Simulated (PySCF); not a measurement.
```xyz
21

C    -2.8587    0.1941    1.6566
O    -2.4177   -0.2844    0.4196
Si   -1.1703    0.2245   -0.4851
C    -1.2220   -1.0170   -1.9317
Cl   -0.4303   -2.5475   -1.4831
C     0.5102    0.1644    0.4043
C     1.7041    0.3927   -0.5275
Si    3.3661    0.3091    0.3910
H    -2.0645    0.1423    2.4040
H    -3.1916    1.2308    1.5701
H    -3.6951   -0.4281    1.9762
H    -1.4202    1.5724   -1.0210
H    -0.6897   -0.6384   -2.7992
H    -2.2362   -1.2691   -2.2282
H     0.5363    0.9093    1.2039
H     0.6255   -0.8083    0.8901
H     1.6849   -0.3611   -1.3157
H     1.5940    1.3581   -1.0247
H     3.3864    1.3265    1.4477
H     3.5183   -1.0136    0.9997
H     4.4615    0.5603   -0.5474
```

Geometry: GFN2-xTB.

Theory: PBE0/pcSseg-1, SCF density, gas phase, non-relativistic in PySCF 2.14.0.

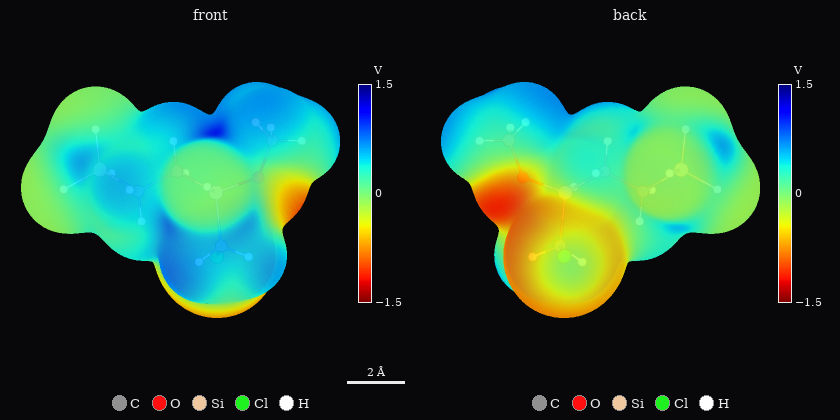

C4H13ClOSi2. The molecular electrostatic potential painted on the density surface at 0.001 e/bohr³, seen from the front and from behind; red is negative and blue positive.

Describe the electrostatic potential map.

The most negative region (about −1.1 V, or −25 kcal/mol for a unit charge) lies over O2, the most positive (about +1.0 V, or +23 kcal/mol for a unit charge) over C1 and Si3. O2 is a likely acceptor of a hydrogen bond.

Run time: the PBE0/pcSseg-1 NMR shielding run behind this (21 atoms in its input) took 1.7 min of wall time on one thread of Arm Neoverse N1, with a peak memory of 1.1 GiB. The host was shared with other jobs.
